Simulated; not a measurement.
**IrCl: a trial structure relaxed**

Aim: relax IrCl from this start, CoSn type (P6/mmm, No. 191), and see where it ends.

Method: DFT PBE, scalar-relativistic, plane waves, PAW.

1 further run of the same task is left out (it didn't finish).

## 1. The starting structure

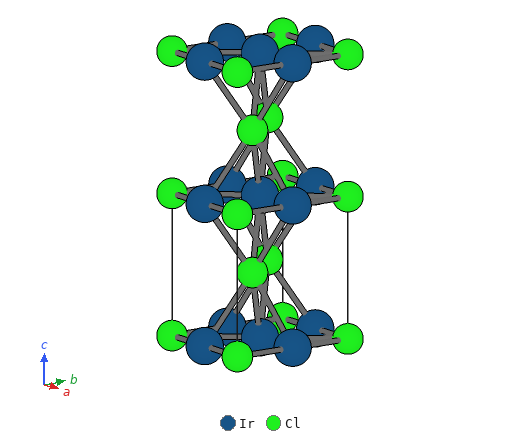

The starting structure, seen slightly off an axis (iridium blue, chlorine green). 1×1×2 cells are drawn. Atoms on the faces are drawn again on the opposite ones.

As a file:

```xyz
6
Lattice="5.4411 0.0000 0.0000 -2.7205 4.7121 0.0000 0.0000 0.0000 4.3899" Properties=species:S:1:pos:R:3 pbc="T T T"
Ir    2.7205    0.0000    0.0000
Ir    1.3603    2.3560    0.0000
Ir   -1.3603    2.3560    0.0000
Cl    0.0000    0.0000    0.0000
Cl    0.0000    3.1414    2.1950
Cl    2.7205    1.5707    2.1950
```

## 2. Quick check of gap, pressure and forces

Input file input.yaml:

```yaml
crystal:
  lattice:
    - [5.4410506559, 0.0, 0.0]
    - [-2.7205253279, 4.7120880913, 0.0]
    - [0.0, 0.0, 4.3899385974]
  atoms:
    - { symbol: Ir, position: [0.5, 0.0, 0.0], spin: 1.0 }
    - { symbol: Ir, position: [0.5, 0.5, 0.0], spin: 1.0 }
    - { symbol: Ir, position: [0.0, 0.5, 0.0], spin: 1.0 }
    - { symbol: Cl, position: [0.0, 0.0, 0.0] }
    - { symbol: Cl, position: [0.3333333333, 0.6666666667, 0.5] }
    - { symbol: Cl, position: [0.6666666667, 0.3333333333, 0.5] }
basis:
  ecutwfc: 420
kpoints:
  mp_grid: { grid: [6, 6, 4] }
hamiltonian:
  xc: pbe
scf:
  occupations: { method: gaussian, width: 0.1 }
  lower_state_search: "off"
output:
  forces: true
  stress: true
  eigenvalues: true
  populations: true
magnetization:
  spin_polarized: true
```

On the command line:

```bash
$ dft run input.yaml --threads 1 --pin off --max-ram 2560MiB --backend cpu --events-out ev --progress --plain --runs-dir out
```

Output (excerpt; [...] marks lines left out):

```text
Warning: RAYON_NUM_THREADS=1 ignored (pool sized by the plan → 1); use --threads N
[...]
Pseudopotentials: kind: paw
Pseudopotential: Ir, paw, valence charge 17, recommended cutoff 420 eV (normal), Ir.paw
Pseudopotential: Cl, paw, valence charge 7, recommended cutoff 420 eV (normal), Cl.paw
Functional definition: PBE
[...]
Crystal: 6 atoms, lattice volume = 112.552 Å³
Basis set: ecut = 420 eV, 2193 PW (Γ), exchange–correlation on 80×80×60 points (8 copies of the dense FFT grid, shifted against one another)
Bands: 45, of which v1, the nominal top of the filled ones, is band 36 counted from 1 (35 counted from 0)
Symmetry: 24 space group operations
Space group: P6/mmm (ITA 191), of the structure as read, at distance tolerance 4.8e-5 Å
Magnetic group: BNS 191.233 (UNI 1463), of the structure as read, at distance tolerance 4.8e-5 Å
k-points: 21 of 144
[...]
Starting moments: Σ|m| = 3 μB on 3 of 6 sites
[...]
SCF iter   1: F=—  HF=-39047.555784 eV  |F-HF|=—  |Δ(HF+E_count)|=         —  Δρ=9.60e-2 (↑5.68e-2 ↓9.60e-2)  dr2=5.38e1  dr2_m=9.17e-1  M=0.714 μB ∫|m|=0.822 μB  β_m=0.30  ethr=3.10e-3  ⟨swp⟩=6.0  Hψ=7118  notcnv=0  defer=6
[...]
spin=Collinear: Kerker preconditioning applied to the charge; magnetization (m = ρ↑ − ρ↓) channel mixes plain (no charge-response kernel on spin).
[...]
SCF converged after 17 iterations
Magnetization: 0.8899 μB (36.4449 up, 35.5551 down)
Absolute magnetization: 0.8990 μB (∫|ρ↑−ρ↓|, with the PAW one-centre terms)
Spin contamination: 0.0035 ħ² per cell (⟨S²⟩ above its minimum at these occupations)
Per-site moments (μB) at R_I (Å): [(0.24254258414854502, 1.113366174589479), (0.24254258414854488, 1.1133661745894792), (0.24254258414854474, 1.113366174589479), (-0.0008219118943749133, 1.1222166977808776), (0.041297923431163806, 1.113366174589479), (0.04129792343116381, 1.113366174589479)]
Free energy (F): -39038.850382 eV
[...]
E sigma→0 (E₀):  -39038.833139 eV
Entropy (-TS):   -0.034487 eV (-5.748 meV/atom)
Fermi energy:    12.488491 eV
[...]
--- Forces (eV/Å), atoms counted from 1 ---
  atom   1  Ir     0.00000000     0.00000000     0.00000000
  atom   2  Ir     0.00000000    -0.00000000     0.00000000
  atom   3  Ir     0.00000000     0.00000000     0.00000000
  atom   4  Cl     0.00000000     0.00000000     0.00000000
  atom   5  Cl     0.00000000    -0.00000000     0.00000000
  atom   6  Cl     0.00000000     0.00000000     0.00000000
[...]
--- Stress (GPa, compression-positive) ---
       -2.041131       0.000000       0.000000
        0.000000      -2.041131       0.000000
        0.000000       0.000000      -0.942839
  P = ⅓ Tr σ = -1.6750 GPa (-16.750 kbar)
--- Band table (eV; the first three rows and the last of 42) ---
[...]
--- Löwdin populations: 6 sites ---
  site symbol       q [e]    m [muB]
     0     Ir     16.7008     0.2644
     1     Ir     16.7008     0.2644
     2     Ir     16.7008     0.2644
     3     Cl      7.0991     0.0009
     4     Cl      7.1148     0.0452
     5     Cl      7.1148     0.0452
  spilling = 0.007902 (of n_electrons = 72.000000)
```

It took 27 s on 1 thread of Arm Neoverse V2, shared host; peak memory 0.45 GiB.

Per atom:

```tsv
atom	moment in the atom's sphere (μB)	Löwdin electrons
Ir1	0.24	16.70
Ir2	0.24	16.70
Ir3	0.24	16.70
Cl4	0.00	7.10
Cl5	0.04	7.11
Cl6	0.04	7.11
```

The Löwdin counts miss 0.57 of the 72 electrons, which the atomic orbitals do not span, so they are no charges.

Read-out: pressure -1.7 GPa, largest force 0.00 eV/Å, gap on this mesh none (metal). By this gap the next run takes a mesh of 12×12×8.

## 3. The relaxation

Input file input.yaml:

```yaml
crystal:
  lattice:
    - [5.4410506559, 0.0, 0.0]
    - [-2.7205253279, 4.7120880913, 0.0]
    - [0.0, 0.0, 4.3899385974]
  atoms:
    - { symbol: Ir, position: [0.5, 0.0, 0.0], spin: 0.27 }
    - { symbol: Ir, position: [0.5, 0.5, 0.0], spin: 0.27 }
    - { symbol: Ir, position: [0.0, 0.5, 0.0], spin: 0.27 }
    - { symbol: Cl, position: [0.0, 0.0, 0.0] }
    - { symbol: Cl, position: [0.3333333333, 0.6666666667, 0.5] }
    - { symbol: Cl, position: [0.6666666667, 0.3333333333, 0.5] }
basis:
  ecutwfc: 420
kpoints:
  mp_grid: { grid: [12, 12, 8] }
hamiltonian:
  xc: pbe
scf:
  occupations: { method: gaussian, width: 0.1 }
output:
  forces: true
  stress: true
  eigenvalues: true
  populations: true
magnetization:
  spin_polarized: true
relax:
  adjacent_minimum: "off"
  f_tol: 0.01
  max_steps: 80
  cell: { stress_tol: 0.05 }
```

On the command line:

```bash
$ dft run input.yaml --threads 1 --pin off --max-ram 2560MiB --backend cpu --events-out ev --progress --plain --runs-dir out
```

Output:

```text
Warning: RAYON_NUM_THREADS=1 ignored (pool sized by the plan → 1); use --threads N
Engine: dft, aarch64-unknown-linux-gnu
[... 4 set-up lines as earlier in the session ...]
  parameter kappa = 0.804
  parameter beta = 0.06672455060314922
  exchange = pbe_x(kappa = kappa, mu = beta*pi^2/3)
  correlation = pbe_c(beta = beta)
Crystal: 6 atoms, lattice volume = 112.552 Å³
Basis set: ecut = 420 eV, 2193 PW (Γ), exchange–correlation on 80×80×60 points (8 copies of the dense FFT grid, shifted against one another)
Bands: 44, of which v1, the nominal top of the filled ones, is band 36 counted from 1 (35 counted from 0)
[... 2 set-up lines as earlier in the session ...]
Magnetic group: BNS 191.233 (UNI 1463), of the structure as read, at distance tolerance 4.8e-5 Å
k-points: 95 of 1152
Non-local potential: Ir, projectors of the file, l = 0: 3, l = 1: 2, l = 2: 2, l = 3: 1
Non-local potential: Cl, projectors of the file, l = 0: 2, l = 1: 2, l = 2: 2
PAW form: soft (Blöchl's): semilocal exchange-correlation on the pseudo side does not see the compensation charge
PAW one-centre angular grid: Ir, 590 points (default); XC on 64 Gauss nodes
PAW one-centre angular grid: Cl, 110 points (default); XC on 64 Gauss nodes
Initial density: superposition of atomic densities (chi_scale 0.1, normalization cell, long waves kept (reshape's long-wave potential 0.02 eV rms))
Starting moments: Σ|m| = 0.81 μB on 3 of 6 sites
Initial wavefunctions: pseudopotential atomic-orbital guess
Functional: x = pbe(κ = 0.804, μ = 0.2195149727645171), c = pbe(β = 0.06672455060314922)
SCF iter   1: F=—  HF=-39039.310437 eV  |F-HF|=—  |Δ(HF+E_count)|=         —  Δρ=5.23e-2 (↑4.79e-2 ↓5.23e-2)  dr2=2.33e1  dr2_m=1.17e-2  M=0.504 μB ∫|m|=0.518 μB  β_m=0.30  ethr=3.10e-3  ⟨swp⟩=6.1  Hψ=31364  notcnv=0  defer=1
Mixer restart at iter 1: flushing history
preconditioner: auto → Kerker (q_TF=auto, 2.533 Å⁻¹)  [metal: Δε(μ)=0.012 eV  Ē_g=7.677 eV  σ=0.100 eV  W_gap=0.07  n_scr=26 (ndim 8)  ℏωp=24.2 eV  f_vac=0.061  D(μ)=4.72/eV (n_scr^D=44)]
spin=Collinear: Kerker preconditioning applied to the charge; magnetization (m = ρ↑ − ρ↓) channel mixes plain (no charge-response kernel on spin).
SCF iter   2: F=—  HF=-39039.645540 eV  |F-HF|=—  |Δ(HF+E_count)|=   3.35e-1  Δρ=3.34e-2 (↑3.03e-2 ↓3.34e-2)  dr2=1.03e1  dr2_m=5.76e-3  M=0.565 μB ∫|m|=0.571 μB  β_m=0.56  ethr=3.10e-3  ⟨swp⟩=2.0  Hψ=13513  notcnv=0  defer=425
SCF iter   3: F=—  HF=-39038.990205 eV  |F-HF|=—  |Δ(HF+E_count)|=   6.55e-1  Δρ=7.46e-3 (↑7.21e-3 ↓7.46e-3)  dr2=5.19e-1  dr2_m=1.37e-3  M=0.483 μB ∫|m|=0.489 μB  β_m=0.78  ethr=3.10e-3  ⟨swp⟩=3.0  Hψ=14710  notcnv=0  defer=429
SCF iter   4: F=—  HF=-39038.871396 eV  |F-HF|=—  |Δ(HF+E_count)|=   1.19e-1  Δρ=3.33e-3 (↑3.33e-3 ↓2.98e-3)  dr2=7.74e-2  dr2_m=4.66e-4  M=0.336 μB ∫|m|=0.345 μB  β_m=0.89  ethr=7.20e-4  ⟨swp⟩=2.8  Hψ=15106  notcnv=0  defer=422
SCF iter   5: F=—  HF=-39038.881495 eV  |F-HF|=—  |Δ(HF+E_count)|=         —  Δρ=2.14e-3 (↑1.96e-3 ↓2.14e-3)  dr2=1.77e-2  dr2_m=2.84e-3  M=0.166 μB ∫|m|=0.173 μB  β_m=0.89  ethr=1.07e-4  ⟨swp⟩=2.1  Hψ=12103  notcnv=0  defer=422
Mixer restart at iter 5: flushing history
SCF iter   6: F=—  HF=-39038.884508 eV  |F-HF|=—  |Δ(HF+E_count)|=   3.01e-3  Δρ=1.24e-3 (↑1.09e-3 ↓1.24e-3)  dr2=9.35e-3  dr2_m=7.95e-4  M=0.107 μB ∫|m|=0.111 μB  β_m=0.71  ethr=2.45e-5  ⟨swp⟩=1.0  Hψ=8360  notcnv=0  defer=422
SCF iter   7: F=—  HF=-39038.887896 eV  |F-HF|=—  |Δ(HF+E_count)|=   3.39e-3  Δρ=4.28e-4 (↑3.92e-4 ↓4.28e-4)  dr2=1.94e-3  dr2_m=5.09e-5  M=0.032 μB ∫|m|=0.033 μB  β_m=0.97  ethr=1.30e-5  ⟨swp⟩=2.2  Hψ=10837  notcnv=0  defer=422
SCF iter   8: F=—  HF=-39038.889081 eV  |F-HF|=—  |Δ(HF+E_count)|=   1.18e-3  Δρ=9.96e-5 (↑9.96e-5 ↓9.25e-5)  dr2=3.48e-5  dr2_m=5.34e-6  M=-0.012 μB ∫|m|=0.013 μB  β_m=0.99  ethr=2.69e-6  ⟨swp⟩=2.0  Hψ=12606  notcnv=0  defer=422
SCF iter   9: F=—  HF=-39038.889107 eV  |F-HF|=—  |Δ(HF+E_count)|=   2.62e-5  Δρ=7.65e-5 (↑6.98e-5 ↓7.65e-5)  dr2=4.91e-6  dr2_m=4.88e-6  M=-0.008 μB ∫|m|=0.008 μB  β_m=0.99  ethr=4.83e-8  ⟨swp⟩=2.0  Hψ=12537  notcnv=0  defer=422
SCF iter  10: F=—  HF=-39038.889113 eV  |F-HF|=—  |Δ(HF+E_count)|=   6.06e-6  Δρ=1.70e-5 (↑1.70e-5 ↓1.16e-5)  dr2=5.60e-7  dr2_m=8.00e-8  M=-0.001 μB ∫|m|=0.001 μB  β_m=1.00  ethr=6.81e-9  ⟨swp⟩=2.1  Hψ=13752  notcnv=0  defer=422
SCF iter  11: F=—  HF=-39038.889113 eV  |F-HF|=—  |Δ(HF+E_count)|=   4.79e-7  Δρ=9.55e-6 (↑9.55e-6 ↓7.51e-6)  dr2=2.08e-8  dr2_m=7.21e-8  M=-0.001 μB ∫|m|=0.001 μB  β_m=1.00  ethr=7.77e-10  ⟨swp⟩=2.0  Hψ=12461  notcnv=0  defer=422
SCF iter  12: F=—  HF=-39038.889113 eV  |F-HF|=—  |Δ(HF+E_count)|=   1.09e-8  Δρ=2.52e-6 (↑1.55e-6 ↓2.52e-6)  dr2=5.32e-9  dr2_m=3.11e-9  M=-0.000 μB ∫|m|=0.000 μB  β_m=1.00  ethr=2.89e-11  ⟨swp⟩=2.1  Hψ=15369  notcnv=0  defer=422
SCF iter  13: F=—  HF=-39038.889113 eV  |F-HF|=—  |Δ(HF+E_count)|=   6.87e-9  Δρ=1.25e-6 (↑1.25e-6 ↓1.22e-6)  dr2=9.68e-10  dr2_m=1.39e-9  M=-0.000 μB ∫|m|=0.000 μB  β_m=1.00  ethr=7.39e-12  ⟨swp⟩=2.0  Hψ=13808  notcnv=0  defer=422
SCF iter  14: F=—  HF=-39038.889113 eV  |F-HF|=—  |Δ(HF+E_count)|=  9.39e-10  Δρ=2.65e-7 (↑2.65e-7 ↓1.98e-7)  dr2=1.04e-10  dr2_m=4.17e-11  M=-0.000 μB ∫|m|=0.000 μB  β_m=1.00  ethr=1.34e-12  ⟨swp⟩=2.0  Hψ=14955  notcnv=0  defer=422
SCF iter  15: F=-39038.889113 eV  HF=-39038.889113 eV  |F-HF|=7.28e-12  |Δ(HF+E_count)|=  2.91e-11  Δρ=5.50e-8 (↑4.77e-8 ↓5.50e-8)  dr2=9.28e-12  dr2_m=1.35e-12  M=-0.000 μB ∫|m|=0.000 μB  ethr=1.00e-12  ⟨swp⟩=7.7  Hψ=24334  notcnv=0
WARN: the starting moments were not kept: the SCF closed with an absolute magnetisation of 3.2e-6 μB, where they sum to 0.81 μB in size (3 sites). That is at most 0.1 of that sum. Measured as dr2_m measures the in/out step, that magnetisation stands 1.5e-12 eV from none, at or under the dr2_threshold of 1.0e-7 eV: it is no larger than a step whose dr2_m would equal this threshold. The system may hold no moment; this SCF shows only that its start led to no more than that. To try another start: raise the starting moments (crystal.atoms[].spin, magnetization.per_species, magnetization.initial_magnetization, or on a non-collinear deck that types none of these the spinor_matrix: blocks that start its atoms; where the total moment is fixed, keep their sum and leave initial_magnetization as it is; typed ones take the place of any that the run laid by itself, positive ones on a crystal's lanthanoids without a Hubbard term where scf.initial_density.shell_occupations: [] is typed) or, if the notice of its spin-set hold's release reads "site moments contracting" or "site moments show no strong build", lengthen the hold (scf.mixing.spin_hold: { on: { confirm: 4 } }). Each may lead to a state that holds a moment. A second SCF, from the converged charge density, with the starting moments and any scf.initial_density.shell_occupations laid on it anew, would have followed, and was not run: the deck does not ask for one (magnetization.retry_lost_moments is false, the default). To let it run, set magnetization.retry_lost_moments: true and run the deck again, where that key's refused combinations let it; where memory then withholds it, that run's warning says so.
SCF 1 converged in 15 iterations: F = -39038.889113 eV  dr2 = 9.28e-12
relax step   1: F+E_penalty+E_count = -39038.88911327 eV  Δ(F+E_penalty+E_count) = +0.000e0 eV  max|allowed force component| = 1.850e-16 eV/Å  Δτ_max = 0.0000 Å  P = -1.974 GPa  Ω = 112.552 Å³  (15 SCF iters, dr2 threshold 1.00e-7 eV, accepted)
[... 18 lines left out ...]
relax step   2: F+E_penalty+E_count = -39038.89421636 eV  Δ(F+E_penalty+E_count) = -5.103e-3 eV  max|allowed force component| = 5.551e-17 eV/Å  Δτ_max = 0.0000 Å  P = +1.520 GPa  Ω = 109.382 Å³  energy of the carried Pulay correction = +6.070e-4 eV  (8 SCF iters, dr2 threshold 6.00e-7 eV, accepted)
[... 14 lines left out ...]
relax step   3: F+E_penalty+E_count = -39038.90171715 eV  Δ(F+E_penalty+E_count) = -7.501e-3 eV  max|allowed force component| = 1.449e-16 eV/Å  Δτ_max = 0.0000 Å  P = -0.091 GPa  Ω = 110.678 Å³  energy of the carried Pulay correction = +3.472e-4 eV  (7 SCF iters, dr2 threshold 6.00e-7 eV, accepted)
[... 11 lines left out ...]
relax step   4: F+E_penalty+E_count = -39038.90193704 eV  Δ(F+E_penalty+E_count) = -2.199e-4 eV  max|allowed force component| = 1.110e-16 eV/Å  Δτ_max = 0.0000 Å  P = -0.047 GPa  Ω = 110.586 Å³  energy of the carried Pulay correction = +3.596e-4 eV  (5 SCF iters, dr2 threshold 2.13e-7 eV, accepted)
[... 12 lines left out ...]
relax step   5: F+E_penalty+E_count = -39038.90204491 eV  Δ(F+E_penalty+E_count) = -1.079e-4 eV  max|allowed force component| = 1.573e-16 eV/Å  Δτ_max = 0.0000 Å  P = -0.001 GPa  Ω = 110.481 Å³  energy of the carried Pulay correction = +3.732e-4 eV  (6 SCF iters, dr2 threshold 6.54e-8 eV, accepted)
[... 13 lines left out ...]
relax step   6: F+E_penalty+E_count = -39038.90164251 eV  Δ(F+E_penalty+E_count) = +4.024e-4 eV  max|allowed force component| = 8.943e-17 eV/Å  Δτ_max = 0.0000 Å  P = +0.004 GPa  Ω = 110.481 Å³  stress off target by 5.99e-3 GPa  SCF on the basis re-selected at this cell (its energy is not comparable with the rows above)  (7 SCF iters)
basis re-selected at this cell: Δ(F+E_penalty+E_count) = +4.024e-4 eV, ΔP = +0.005 GPa vs the last step (what re-selecting the basis moved, of the pressure what is left beyond the Pulay correction that the steps carried, after the strain that the cell walked since its last selection, with what the two solves' SCF thresholds leave and, on support functions, any second-order correction that the steps lacked; it is no measure of the basis error at this ecutwfc). This SCF's stress stands 5.99e-3 GPa from its target on what of the cell is left free (relax.cell.stress_tol is 5.00e-2 GPa) and its largest allowed force component is 8.94e-17 eV/Å (relax.f_tol is 1.00e-2 eV/Å): within both
SCF converged after 7 iterations
Magnetization: 0.0000 μB (36.0000 up, 36.0000 down)
Absolute magnetization: 0.0000 μB (∫|ρ↑−ρ↓|, with the PAW one-centre terms)
Spin contamination: 0.0000 ħ² per cell (⟨S²⟩ above its minimum at these occupations)
Per-site moments (μB) at R_I (Å): [(2.957804146343597e-7, 1.1051914517575039), (2.957804146083646e-7, 1.105191451757504), (2.9578041448308283e-7, 1.1051914517575039), (-3.6962021456597308e-9, 1.1166256976017361), (4.973981702105337e-8, 1.1051914517575039), (4.973981702105337e-8, 1.1051914517575039)]
Free energy (F): -39038.901643 eV
Harris-Foulkes:  -39038.901643 eV  (|F-HF|=7.28e-12)
Internal energy: -39038.868475 eV  (E = F + TS)
E sigma→0 (E₀):  -39038.885059 eV
Entropy (-TS):   -0.033168 eV (-5.528 meV/atom)
Fermi energy:    12.863619 eV
--- Per-component energies (eV) ---
  E_band       = -750.414660
  E_kinetic    = 2356.714545
  E_local      = -6785.841761  (includes V_loc(G=0)·N_el)
  E_nonlocal   = 309.889116
  E_hartree    = 2658.563189
  E_xc         = -1120.666984
  E_vxc        = -1260.160333  (∫ρ·V_xc dr)
  E_paw        = -29648.995249  (= ΣΔE_a)
  E_vpaw       = -688.143118  (= ΣTr[D̂ρ^β])
  E_aug_tail   = 0.000484  (compensation charges beyond the density's cutoff)
  E_ewald      = -6808.531816
  E_smearing   = -0.033168  (= −TS)
  E_closure    = -0.000000  (closes the sum)
  Σ components = -39038.901643   (vs F -39038.901643, Δ=0.00e0)
--- Forces (eV/Å), atoms counted from 1 ---
  atom   1  Ir     0.00000000    -0.00000000     0.00000000
  atom   2  Ir     0.00000000     0.00000000     0.00000000
  atom   3  Ir     0.00000000     0.00000000     0.00000000
  atom   4  Cl     0.00000000    -0.00000000     0.00000000
  atom   5  Cl    -0.00000000    -0.00000000     0.00000000
  atom   6  Cl     0.00000000     0.00000000    -0.00000000
  max |Σ_I F_I| component: 1.85e-17 eV/Å
--- Stress (GPa, compression-positive) ---
        0.005994      -0.000000       0.000000
        0.000000       0.005994       0.000000
        0.000000       0.000000      -0.001209
  P = ⅓ Tr σ = 0.0036 GPa (0.036 kbar)
--- Band table (eV; the first three rows and the last of 190) ---
  k-point 0 ↑: bands = ["-78.8012", "-78.7659", "-78.7659", "-36.2609", "-35.8814", "-35.8814", "-35.6267", "-35.5849", "-35.5849", "-35.5598", "-35.5598", "-35.5010", "-4.7399", "-3.9147", "-3.4478", "5.0975", "5.9888", "5.9888", "6.3470", "6.6437", "7.0992", "7.0992", "8.4271", "8.4271", "9.0458", "9.3449", "9.3449", "9.9794", "9.9794", "10.6182", "12.0799", "12.0799", "12.4039", "12.5776", "12.5776", "12.5921", "13.9589", "13.9589", "14.2405", "14.9326", "15.5456", "18.6810", "19.1456", "19.1456"]
[... 3 lines left out ...]
--- Relaxed structure (5 steps of the walk, 5 accepted, 1 SCFs on fresh bases) ---
  F+E_penalty+E_count = -39038.90164251 eV   max|allowed force component| = 8.943e-17 eV/Å   (the final SCF, on the basis selected at the relaxed cell)
  cell:  # Å, volume = 110.4806 Å³
    - [5.413942776250843, -2.872370000773941e-11, 0.0]
    - [-2.706971388100546, 4.688611978882843, 0.0]
    - [0.0, 0.0, 4.352390884846918]
  atoms:
    - { symbol: Ir, position: [0.5, 4.0389678347315804e-28, 0.0] }
    - { symbol: Ir, position: [0.5, 0.4999999999999999, 0.0] }
    - { symbol: Ir, position: [2.7755575615628914e-17, 0.4999999999999999, 0.0] }
    - { symbol: Cl, position: [1.7300705563845636e-34, 1.562506799663068e-34, 0.0] }
    - { symbol: Cl, position: [0.33333333333333337, 0.6666666666666666, 0.5] }
    - { symbol: Cl, position: [0.6666666666666667, 0.3333333333333333, 0.5] }
--- Löwdin populations: 6 sites ---
  site symbol       q [e]    m [muB]
     0     Ir     16.7079     0.0000
     1     Ir     16.7079     0.0000
     2     Ir     16.7079     0.0000
     3     Cl      7.0969    -0.0000
     4     Cl      7.0984     0.0000
     5     Cl      7.0984     0.0000
  spilling = 0.008092 (of n_electrons = 72.000000)
```

Wall time 6.4 min (1 thread of Arm Neoverse V2, shared host); peak memory 0.86 GiB.

Step by step:

| step | energy from step 1 (eV/cell) | largest force component (eV/Å) | pressure (GPa) | volume (Å³) |
| --- | --- | --- | --- | --- |
| 1 | 0.0000 | 0.0000 | -1.97 | 112.55 |
| 2 | -0.0051 | 0.0000 | 1.52 | 109.38 |
| 3 | -0.0126 | 0.0000 | -0.09 | 110.68 |
| 4 | -0.0128 | 0.0000 | -0.05 | 110.59 |
| 5 | -0.0129 | 0.0000 | 0.00 | 110.48 |
| 6 | -0.0125 | 0.0000 | 0.00 | 110.48 |

Step 1 is the start. Step 6 repeats the geometry before it on a plane-wave basis chosen anew for that cell, so its energy need not be comparable with the rows above.

|  | before | after | change |
| --- | --- | --- | --- |
| a (Å) | 5.441 | 5.414 | -0.5 % |
| b (Å) | 5.441 | 5.414 | -0.5 % |
| c (Å) | 4.390 | 4.352 | -0.9 % |
| volume (Å³/atom) | 18.76 | 18.41 | -1.8 % |
| shortest distance (Å) | 2.699 | 2.679 | -0.7 % |
| space group (0.01 Å) | P6/mmm | P6/mmm | same |

The run keeps the 24 symmetry operations of the start, so it could not have lowered the symmetry.

By site:

```tsv
atom	Löwdin electrons
Ir1	16.71
Ir2	16.71
Ir3	16.71
Cl4	7.10
Cl5	7.10
Cl6	7.10
```

The Löwdin counts miss 0.58 of the 72 electrons, which the atomic orbitals do not span, so they are no charges.

(Part 1 of 2 ends here.)
